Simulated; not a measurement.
**Run report: BH₃ClOF, molecular dynamics (part 1 of 3)**

- system: BH₃ClOF
- method: RKS PBE-D4/def2-SVP

It belongs to a series of runs on one base structure; here: dynamics from the highest image of the converged band. Figures and captions count atoms from 1; the log counts them from 0 in places.

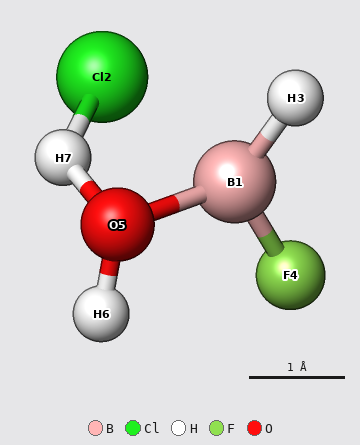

The structure as given in the input (ball-and-stick view, seen at a tilt; atoms are numbered from 1 in the order of the input).

Input file
```yaml
crystal:
  periodic: [false, false, false]
  atoms:
    - { symbol: B, position_ang: [0.057271, -0.294945, -0.067924] }
    - { symbol: Cl, position_ang: [-0.052068, 0.166075, 2.123455] }
    - { symbol: H, position_ang: [1.081849, 0.240503, -0.415862] }
    - { symbol: F, position_ang: [-1.122244, 0.006724, -0.627595] }
    - { symbol: O, position_ang: [0.165697, -1.735732, 0.341784] }
    - { symbol: H, position_ang: [-0.692063, -2.178229, 0.167815] }
    - { symbol: H, position_ang: [0.098457, -1.233996, 1.504029] }
basis:
  gaussian: { orbitals: def2-SVP }
hamiltonian:
  xc: pbe
  dispersion: d4
md:
  timestep: 0.5
  n_steps: 200
  ensemble: nve
  temperature: 300.0
  initial_velocities: maxwell_boltzmann
  seed: 6824
```

Run on 1 thread of Arm Neoverse V2, 24 GiB of memory available, shared host.

Run as:
```bash
dft run input.yaml --threads 1 --pin off --max-ram 2048MiB --backend cpu --events-out ev --progress --plain --runs-dir out
```

Log
```
Engine: dft, aarch64-unknown-linux-gnu
Functional definition: PBE
  parameter kappa = 0.804
  parameter beta = 0.06672455060314922
  exchange = pbe_x(kappa = kappa, mu = beta*pi^2/3)
  correlation = pbe_c(beta = beta)
814 factors; their error is unknown
mean field evaluation 1: about -17990.8609 eV, gradient 4.8e1 eV
mean field evaluation 2: about -17979.1889 eV, gradient 9.3e1 eV
mean field evaluation 4: about -17994.8273 eV, gradient 4.0e0 eV
mean field evaluation 8: about -17994.8575 eV, gradient 1.3e-1 eV
mean field evaluation 16: about -17994.8227 eV, gradient 2.2e-5 eV
mean field -17994.82265686 eV, -661.2975353106 hartree, gradient 2.2e-5 eV, S^2 0.000000; 0 other end points of the search recorded, 0 dependent functions left out
the calculation of the forces begins
reference -17994.82268373 eV, -661.2975362982 hartree; 21, 21 occupied and 54, 54 virtual orbitals, 814 factors
md step     0: t =     0.00 fs  T =   300.0 K  F+E_penalty+E_count = -17994.93026515 eV  E_kin = 0.193890 eV  conserved = -17994.73637515 eV  (25 SCF iters)
these checks for a lower state are left out or cut short: starts, cluster_reference, orbital_swaps, neighbouring_geometries, increment
814 factors; their error is unknown
mean field -17994.82102653 eV, -661.2974753971 hartree, gradient 7.2e-6 eV, S^2 0.000000; 0 other end points of the search recorded, 0 dependent functions left out
the calculation of the forces begins
reference -17994.82105346 eV, -661.2974763869 hartree; 21, 21 occupied and 54, 54 virtual orbitals, 814 factors
md step     1: t =     0.50 fs  T =   297.4 K  F+E_penalty+E_count = -17994.92858655 eV  E_kin = 0.192226 eV  conserved = -17994.73636028 eV  (28 SCF iters, 3 dispersion substeps)
[... from here on the SCF iterations and repeated set-up lines of each step are left out, up to the last step ...]
md step     2: t =     1.00 fs  T =   289.7 K  F+E_penalty+E_count = -17994.92354740 eV  E_kin = 0.187227 eV  conserved = -17994.73632048 eV  (28 SCF iters, 3 dispersion substeps)
md step     3: t =     1.50 fs  T =   277.7 K  F+E_penalty+E_count = -17994.91577092 eV  E_kin = 0.179505 eV  conserved = -17994.73626575 eV  (28 SCF iters, 3 dispersion substeps)
md step     4: t =     2.00 fs  T =   262.9 K  F+E_penalty+E_count = -17994.90612011 eV  E_kin = 0.169913 eV  conserved = -17994.73620683 eV  (28 SCF iters, 3 dispersion substeps)
md step     5: t =     2.50 fs  T =   246.6 K  F+E_penalty+E_count = -17994.89552909 eV  E_kin = 0.159376 eV  conserved = -17994.73615296 eV  (29 SCF iters, 3 dispersion substeps)
md step     6: t =     3.00 fs  T =   230.1 K  F+E_penalty+E_count = -17994.88485387 eV  E_kin = 0.148743 eV  conserved = -17994.73611102 eV  (29 SCF iters, 3 dispersion substeps)
md step     7: t =     3.50 fs  T =   214.6 K  F+E_penalty+E_count = -17994.87476394 eV  E_kin = 0.138679 eV  conserved = -17994.73608450 eV  (28 SCF iters, 3 dispersion substeps)
md step     8: t =     4.00 fs  T =   200.5 K  F+E_penalty+E_count = -17994.86568381 eV  E_kin = 0.129610 eV  conserved = -17994.73607393 eV  (28 SCF iters, 3 dispersion substeps)
md step     9: t =     4.50 fs  T =   188.3 K  F+E_penalty+E_count = -17994.85778054 eV  E_kin = 0.121702 eV  conserved = -17994.73607834 eV  (28 SCF iters, 3 dispersion substeps)
md step    10: t =     5.00 fs  T =   177.8 K  F+E_penalty+E_count = -17994.85098611 eV  E_kin = 0.114892 eV  conserved = -17994.73609425 eV  (29 SCF iters, 3 dispersion substeps)
md step    11: t =     5.50 fs  T =   168.6 K  F+E_penalty+E_count = -17994.84505327 eV  E_kin = 0.108937 eV  conserved = -17994.73611640 eV  (29 SCF iters, 3 dispersion substeps)
md step    12: t =     6.00 fs  T =   160.1 K  F+E_penalty+E_count = -17994.83963860 eV  E_kin = 0.103500 eV  conserved = -17994.73613836 eV  (29 SCF iters, 3 dispersion substeps)
md step    13: t =     6.50 fs  T =   152.0 K  F+E_penalty+E_count = -17994.83440831 eV  E_kin = 0.098256 eV  conserved = -17994.73615266 eV  (28 SCF iters, 3 dispersion substeps)
md step    14: t =     7.00 fs  T =   143.9 K  F+E_penalty+E_count = -17994.82915660 eV  E_kin = 0.093004 eV  conserved = -17994.73615247 eV  (28 SCF iters, 3 dispersion substeps)
md step    15: t =     7.50 fs  T =   135.8 K  F+E_penalty+E_count = -17994.82391227 eV  E_kin = 0.087779 eV  conserved = -17994.73613326 eV  (28 SCF iters, 3 dispersion substeps)
md step    16: t =     8.00 fs  T =   128.3 K  F+E_penalty+E_count = -17994.81900150 eV  E_kin = 0.082906 eV  conserved = -17994.73609595 eV  (28 SCF iters, 3 dispersion substeps)
md step    17: t =     8.50 fs  T =   122.2 K  F+E_penalty+E_count = -17994.81502926 eV  E_kin = 0.078981 eV  conserved = -17994.73604786 eV  (27 SCF iters, 3 dispersion substeps)
md step    18: t =     9.00 fs  T =   118.8 K  F+E_penalty+E_count = -17994.81276141 eV  E_kin = 0.076760 eV  conserved = -17994.73600176 eV  (28 SCF iters, 3 dispersion substeps)
md step    19: t =     9.50 fs  T =   119.1 K  F+E_penalty+E_count = -17994.81292246 eV  E_kin = 0.076950 eV  conserved = -17994.73597290 eV  (28 SCF iters, 3 dispersion substeps)
md step    20: t =    10.00 fs  T =   123.8 K  F+E_penalty+E_count = -17994.81596179 eV  E_kin = 0.079989 eV  conserved = -17994.73597300 eV  (29 SCF iters, 3 dispersion substeps)
md step    21: t =    10.50 fs  T =   132.9 K  F+E_penalty+E_count = -17994.82187217 eV  E_kin = 0.085866 eV  conserved = -17994.73600635 eV  (28 SCF iters, 3 dispersion substeps)
md step    22: t =    11.00 fs  T =   145.5 K  F+E_penalty+E_count = -17994.83012985 eV  E_kin = 0.094063 eV  conserved = -17994.73606649 eV  (28 SCF iters, 3 dispersion substeps)
md step    23: t =    11.50 fs  T =   160.4 K  F+E_penalty+E_count = -17994.83979154 eV  E_kin = 0.103652 eV  conserved = -17994.73613959 eV  (28 SCF iters, 3 dispersion substeps)
md step    24: t =    12.00 fs  T =   175.6 K  F+E_penalty+E_count = -17994.84971387 eV  E_kin = 0.113506 eV  conserved = -17994.73620796 eV  (28 SCF iters, 3 dispersion substeps)
md step    25: t =    12.50 fs  T =   189.6 K  F+E_penalty+E_count = -17994.85882616 eV  E_kin = 0.122569 eV  conserved = -17994.73625673 eV  (28 SCF iters, 3 dispersion substeps)
md step    26: t =    13.00 fs  T =   201.3 K  F+E_penalty+E_count = -17994.86636634 eV  E_kin = 0.130089 eV  conserved = -17994.73627725 eV  (29 SCF iters, 3 dispersion substeps)
md step    27: t =    13.50 fs  T =   210.0 K  F+E_penalty+E_count = -17994.87201957 eV  E_kin = 0.135751 eV  conserved = -17994.73626878 eV  (28 SCF iters, 3 dispersion substeps)
md step    28: t =    14.00 fs  T =   216.2 K  F+E_penalty+E_count = -17994.87593508 eV  E_kin = 0.139698 eV  conserved = -17994.73623664 eV  (28 SCF iters, 3 dispersion substeps)
md step    29: t =    14.50 fs  T =   220.4 K  F+E_penalty+E_count = -17994.87863952 eV  E_kin = 0.142449 eV  conserved = -17994.73619101 eV  (28 SCF iters, 3 dispersion substeps)
md step    30: t =    15.00 fs  T =   223.9 K  F+E_penalty+E_count = -17994.88088111 eV  E_kin = 0.144738 eV  conserved = -17994.73614287 eV  (28 SCF iters, 3 dispersion substeps)
md step    31: t =    15.50 fs  T =   228.0 K  F+E_penalty+E_count = -17994.88345296 eV  E_kin = 0.147351 eV  conserved = -17994.73610227 eV  (27 SCF iters, 3 dispersion substeps)
md step    32: t =    16.00 fs  T =   233.6 K  F+E_penalty+E_count = -17994.88703111 eV  E_kin = 0.150955 eV  conserved = -17994.73607643 eV  (27 SCF iters, 3 dispersion substeps)
md step    33: t =    16.50 fs  T =   241.4 K  F+E_penalty+E_count = -17994.89205462 eV  E_kin = 0.155985 eV  conserved = -17994.73606942 eV  (27 SCF iters, 3 dispersion substeps)
md step    34: t =    17.00 fs  T =   251.6 K  F+E_penalty+E_count = -17994.89865938 eV  E_kin = 0.162578 eV  conserved = -17994.73608171 eV  (26 SCF iters, 3 dispersion substeps)
md step    35: t =    17.50 fs  T =   263.9 K  F+E_penalty+E_count = -17994.90666968 eV  E_kin = 0.170559 eV  conserved = -17994.73611065 eV  (26 SCF iters, 3 dispersion substeps)
md step    36: t =    18.00 fs  T =   277.7 K  F+E_penalty+E_count = -17994.91564231 eV  E_kin = 0.179492 eV  conserved = -17994.73615043 eV  (26 SCF iters, 3 dispersion substeps)
md step    37: t =    18.50 fs  T =   292.1 K  F+E_penalty+E_count = -17994.92495684 eV  E_kin = 0.188763 eV  conserved = -17994.73619340 eV  (27 SCF iters, 3 dispersion substeps)
md step    38: t =    19.00 fs  T =   305.9 K  F+E_penalty+E_count = -17994.93393861 eV  E_kin = 0.197708 eV  conserved = -17994.73623091 eV  (27 SCF iters, 3 dispersion substeps)
md step    39: t =    19.50 fs  T =   318.3 K  F+E_penalty+E_count = -17994.94199951 eV  E_kin = 0.205745 eV  conserved = -17994.73625402 eV  (27 SCF iters, 3 dispersion substeps)
md step    40: t =    20.00 fs  T =   328.8 K  F+E_penalty+E_count = -17994.94877658 eV  E_kin = 0.212521 eV  conserved = -17994.73625589 eV  (26 SCF iters, 3 dispersion substeps)
md step    41: t =    20.50 fs  T =   337.3 K  F+E_penalty+E_count = -17994.95423742 eV  E_kin = 0.218004 eV  conserved = -17994.73623385 eV  (26 SCF iters, 3 dispersion substeps)
md step    42: t =    21.00 fs  T =   344.3 K  F+E_penalty+E_count = -17994.95871931 eV  E_kin = 0.222528 eV  conserved = -17994.73619138 eV  (26 SCF iters, 3 dispersion substeps)
md step    43: t =    21.50 fs  T =   350.8 K  F+E_penalty+E_count = -17994.96287334 eV  E_kin = 0.226735 eV  conserved = -17994.73613857 eV  (26 SCF iters, 3 dispersion substeps)
md step    44: t =    22.00 fs  T =   358.1 K  F+E_penalty+E_count = -17994.96750843 eV  E_kin = 0.231418 eV  conserved = -17994.73609005 eV  (26 SCF iters, 3 dispersion substeps)
md step    45: t =    22.50 fs  T =   367.2 K  F+E_penalty+E_count = -17994.97336788 eV  E_kin = 0.237307 eV  conserved = -17994.73606072 eV  (26 SCF iters, 3 dispersion substeps)
md step    46: t =    23.00 fs  T =   378.8 K  F+E_penalty+E_count = -17994.98090526 eV  E_kin = 0.244846 eV  conserved = -17994.73605962 eV  (26 SCF iters, 3 dispersion substeps)
md step    47: t =    23.50 fs  T =   393.1 K  F+E_penalty+E_count = -17994.99014261 eV  E_kin = 0.254055 eV  conserved = -17994.73608734 eV  (26 SCF iters, 3 dispersion substeps)
md step    48: t =    24.00 fs  T =   409.3 K  F+E_penalty+E_count = -17995.00066218 eV  E_kin = 0.264527 eV  conserved = -17994.73613521 eV  (26 SCF iters, 3 dispersion substeps)
md step    49: t =    24.50 fs  T =   426.3 K  F+E_penalty+E_count = -17995.01173700 eV  E_kin = 0.275548 eV  conserved = -17994.73618876 eV  (26 SCF iters, 3 dispersion substeps)
md step    50: t =    25.00 fs  T =   443.0 K  F+E_penalty+E_count = -17995.02254989 eV  E_kin = 0.286317 eV  conserved = -17994.73623306 eV  (26 SCF iters, 3 dispersion substeps)
md step    51: t =    25.50 fs  T =   458.3 K  F+E_penalty+E_count = -17995.03242389 eV  E_kin = 0.296167 eV  conserved = -17994.73625673 eV  (26 SCF iters, 3 dispersion substeps)
md step    52: t =    26.00 fs  T =   471.5 K  F+E_penalty+E_count = -17995.04099716 eV  E_kin = 0.304742 eV  conserved = -17994.73625501 eV  (26 SCF iters, 3 dispersion substeps)
md step    53: t =    26.50 fs  T =   482.9 K  F+E_penalty+E_count = -17995.04830179 eV  E_kin = 0.312072 eV  conserved = -17994.73622939 eV  (26 SCF iters, 3 dispersion substeps)
md step    54: t =    27.00 fs  T =   492.9 K  F+E_penalty+E_count = -17995.05474320 eV  E_kin = 0.318557 eV  conserved = -17994.73618632 eV  (26 SCF iters, 3 dispersion substeps)
md step    55: t =    27.50 fs  T =   502.7 K  F+E_penalty+E_count = -17995.06099926 eV  E_kin = 0.324864 eV  conserved = -17994.73613563 eV  (26 SCF iters, 3 dispersion substeps)
md step    56: t =    28.00 fs  T =   513.4 K  F+E_penalty+E_count = -17995.06786829 eV  E_kin = 0.331780 eV  conserved = -17994.73608790 eV  (26 SCF iters, 3 dispersion substeps)
md step    57: t =    28.50 fs  T =   526.1 K  F+E_penalty+E_count = -17995.07610066 eV  E_kin = 0.340048 eV  conserved = -17994.73605302 eV  (26 SCF iters, 3 dispersion substeps)
md step    58: t =    29.00 fs  T =   541.9 K  F+E_penalty+E_count = -17995.08624280 eV  E_kin = 0.350205 eV  conserved = -17994.73603829 eV  (25 SCF iters, 3 dispersion substeps)
md step    59: t =    29.50 fs  T =   560.8 K  F+E_penalty+E_count = -17995.09852181 eV  E_kin = 0.362475 eV  conserved = -17994.73604721 eV  (26 SCF iters, 3 dispersion substeps)
md step    60: t =    30.00 fs  T =   582.9 K  F+E_penalty+E_count = -17995.11279082 eV  E_kin = 0.376712 eV  conserved = -17994.73607838 eV  (26 SCF iters, 3 dispersion substeps)
md step    61: t =    30.50 fs  T =   607.2 K  F+E_penalty+E_count = -17995.12855019 eV  E_kin = 0.392424 eV  conserved = -17994.73612637 eV  (26 SCF iters, 3 dispersion substeps)
md step    62: t =    31.00 fs  T =   632.6 K  F+E_penalty+E_count = -17995.14504160 eV  E_kin = 0.408861 eV  conserved = -17994.73618071 eV  (26 SCF iters, 3 dispersion substeps)
md step    63: t =    31.50 fs  T =   657.9 K  F+E_penalty+E_count = -17995.16140891 eV  E_kin = 0.425180 eV  conserved = -17994.73622906 eV  (26 SCF iters, 3 dispersion substeps)
md step    64: t =    32.00 fs  T =   681.8 K  F+E_penalty+E_count = -17995.17689190 eV  E_kin = 0.440633 eV  conserved = -17994.73625935 eV  (26 SCF iters, 3 dispersion substeps)
md step    65: t =    32.50 fs  T =   703.6 K  F+E_penalty+E_count = -17995.19101315 eV  E_kin = 0.454750 eV  conserved = -17994.73626315 eV  (26 SCF iters, 3 dispersion substeps)
md step    66: t =    33.00 fs  T =   723.3 K  F+E_penalty+E_count = -17995.20370505 eV  E_kin = 0.467466 eV  conserved = -17994.73623897 eV  (26 SCF iters, 3 dispersion substeps)
md step    67: t =    33.50 fs  T =   741.3 K  F+E_penalty+E_count = -17995.21532799 eV  E_kin = 0.479134 eV  conserved = -17994.73619405 eV  (26 SCF iters, 3 dispersion substeps)
md step    68: t =    34.00 fs  T =   758.8 K  F+E_penalty+E_count = -17995.22655403 eV  E_kin = 0.490410 eV  conserved = -17994.73614386 eV  (26 SCF iters, 3 dispersion substeps)
md step    69: t =    34.50 fs  T =   776.8 K  F+E_penalty+E_count = -17995.23813135 eV  E_kin = 0.502024 eV  conserved = -17994.73610717 eV  (26 SCF iters, 3 dispersion substeps)
md step    70: t =    35.00 fs  T =   796.1 K  F+E_penalty+E_count = -17995.25059861 eV  E_kin = 0.514499 eV  conserved = -17994.73609954 eV  (26 SCF iters, 3 dispersion substeps)
md step    71: t =    35.50 fs  T =   816.8 K  F+E_penalty+E_count = -17995.26404941 eV  E_kin = 0.527922 eV  conserved = -17994.73612749 eV  (26 SCF iters, 3 dispersion substeps)
md step    72: t =    36.00 fs  T =   838.4 K  F+E_penalty+E_count = -17995.27803875 eV  E_kin = 0.541854 eV  conserved = -17994.73618504 eV  (26 SCF iters, 3 dispersion substeps)
md step    73: t =    36.50 fs  T =   859.4 K  F+E_penalty+E_count = -17995.29167449 eV  E_kin = 0.555418 eV  conserved = -17994.73625646 eV  (26 SCF iters, 3 dispersion substeps)
md step    74: t =    37.00 fs  T =   878.1 K  F+E_penalty+E_count = -17995.30385870 eV  E_kin = 0.567536 eV  conserved = -17994.73632223 eV  (27 SCF iters, 3 dispersion substeps)
md step    75: t =    37.50 fs  T =   893.1 K  F+E_penalty+E_count = -17995.31358954 eV  E_kin = 0.577224 eV  conserved = -17994.73636538 eV  (27 SCF iters, 3 dispersion substeps)
md step    76: t =    38.00 fs  T =   903.4 K  F+E_penalty+E_count = -17995.32022213 eV  E_kin = 0.583846 eV  conserved = -17994.73637602 eV  (27 SCF iters, 3 dispersion substeps)
md step    77: t =    38.50 fs  T =   908.7 K  F+E_penalty+E_count = -17995.32361702 eV  E_kin = 0.587263 eV  conserved = -17994.73635366 eV  (27 SCF iters, 3 dispersion substeps)
md step    78: t =    39.00 fs  T =   909.6 K  F+E_penalty+E_count = -17995.32415164 eV  E_kin = 0.587847 eV  conserved = -17994.73630492 eV  (25 SCF iters, 3 dispersion substeps)
md step    79: t =    39.50 fs  T =   907.3 K  F+E_penalty+E_count = -17995.32261821 eV  E_kin = 0.586378 eV  conserved = -17994.73624067 eV  (28 SCF iters, 3 dispersion substeps)
md step    80: t =    40.00 fs  T =   903.4 K  F+E_penalty+E_count = -17995.32005072 eV  E_kin = 0.583877 eV  conserved = -17994.73617334 eV  (27 SCF iters, 3 dispersion substeps)
md step    81: t =    40.50 fs  T =   899.6 K  F+E_penalty+E_count = -17995.31752589 eV  E_kin = 0.581411 eV  conserved = -17994.73611503 eV  (27 SCF iters, 3 dispersion substeps)
md step    82: t =    41.00 fs  T =   897.3 K  F+E_penalty+E_count = -17995.31597360 eV  E_kin = 0.579898 eV  conserved = -17994.73607510 eV  (26 SCF iters, 3 dispersion substeps)
md step    83: t =    41.50 fs  T =   897.4 K  F+E_penalty+E_count = -17995.31602536 eV  E_kin = 0.579966 eV  conserved = -17994.73605962 eV  (26 SCF iters, 3 dispersion substeps)
md step    84: t =    42.00 fs  T =   900.3 K  F+E_penalty+E_count = -17995.31791733 eV  E_kin = 0.581847 eV  conserved = -17994.73607046 eV  (26 SCF iters, 3 dispersion substeps)
md step    85: t =    42.50 fs  T =   905.7 K  F+E_penalty+E_count = -17995.32146188 eV  E_kin = 0.585357 eV  conserved = -17994.73610475 eV  (28 SCF iters, 3 dispersion substeps)
md step    86: t =    43.00 fs  T =   912.8 K  F+E_penalty+E_count = -17995.32609541 eV  E_kin = 0.589940 eV  conserved = -17994.73615501 eV  (27 SCF iters, 3 dispersion substeps)
md step    87: t =    43.50 fs  T =   920.3 K  F+E_penalty+E_count = -17995.33100141 eV  E_kin = 0.594792 eV  conserved = -17994.73620945 eV  (27 SCF iters, 3 dispersion substeps)
md step    88: t =    44.00 fs  T =   926.9 K  F+E_penalty+E_count = -17995.33529681 eV  E_kin = 0.599042 eV  conserved = -17994.73625447 eV  (27 SCF iters, 3 dispersion substeps)
md step    89: t =    44.50 fs  T =   931.4 K  F+E_penalty+E_count = -17995.33824981 eV  E_kin = 0.601973 eV  conserved = -17994.73627699 eV  (27 SCF iters, 3 dispersion substeps)
md step    90: t =    45.00 fs  T =   933.3 K  F+E_penalty+E_count = -17995.33948449 eV  E_kin = 0.603216 eV  conserved = -17994.73626858 eV  (26 SCF iters, 3 dispersion substeps)
md step    91: t =    45.50 fs  T =   932.8 K  F+E_penalty+E_count = -17995.33911270 eV  E_kin = 0.602884 eV  conserved = -17994.73622847 eV  (27 SCF iters, 3 dispersion substeps)
md step    92: t =    46.00 fs  T =   930.8 K  F+E_penalty+E_count = -17995.33774212 eV  E_kin = 0.601576 eV  conserved = -17994.73616574 eV  (27 SCF iters, 3 dispersion substeps)
md step    93: t =    46.50 fs  T =   928.7 K  F+E_penalty+E_count = -17995.33633265 eV  E_kin = 0.600235 eV  conserved = -17994.73609790 eV  (27 SCF iters, 3 dispersion substeps)
md step    94: t =    47.00 fs  T =   928.2 K  F+E_penalty+E_count = -17995.33592305 eV  E_kin = 0.599877 eV  conserved = -17994.73604618 eV  (27 SCF iters, 3 dispersion substeps)
md step    95: t =    47.50 fs  T =   930.3 K  F+E_penalty+E_count = -17995.33730300 eV  E_kin = 0.601274 eV  conserved = -17994.73602855 eV  (27 SCF iters, 3 dispersion substeps)
md step    96: t =    48.00 fs  T =   935.6 K  F+E_penalty+E_count = -17995.34074009 eV  E_kin = 0.604688 eV  conserved = -17994.73605240 eV  (26 SCF iters, 3 dispersion substeps)
md step    97: t =    48.50 fs  T =   943.5 K  F+E_penalty+E_count = -17995.34586688 eV  E_kin = 0.609755 eV  conserved = -17994.73611153 eV  (25 SCF iters, 3 dispersion substeps)
md step    98: t =    49.00 fs  T =   952.5 K  F+E_penalty+E_count = -17995.35177497 eV  E_kin = 0.615587 eV  conserved = -17994.73618834 eV  (25 SCF iters, 3 dispersion substeps)
md step    99: t =    49.50 fs  T =   960.9 K  F+E_penalty+E_count = -17995.35728362 eV  E_kin = 0.621023 eV  conserved = -17994.73626060 eV  (25 SCF iters, 3 dispersion substeps)
md step   100: t =    50.00 fs  T =   967.0 K  F+E_penalty+E_count = -17995.36128236 eV  E_kin = 0.624974 eV  conserved = -17994.73630886 eV  (24 SCF iters, 3 dispersion substeps)
md step   101: t =    50.50 fs  T =   969.7 K  F+E_penalty+E_count = -17995.36302996 eV  E_kin = 0.626707 eV  conserved = -17994.73632246 eV  (24 SCF iters, 3 dispersion substeps)
md step   102: t =    51.00 fs  T =   968.6 K  F+E_penalty+E_count = -17995.36232047 eV  E_kin = 0.626019 eV  conserved = -17994.73630127 eV  (25 SCF iters, 3 dispersion substeps)
```

The PBE-D4/def2-SVP dynamics run behind this (7 atoms in its input) needed 5.1 min (wall time) on one thread of Arm Neoverse V2. The machine was shared, so the time is rough. The program was a development build.
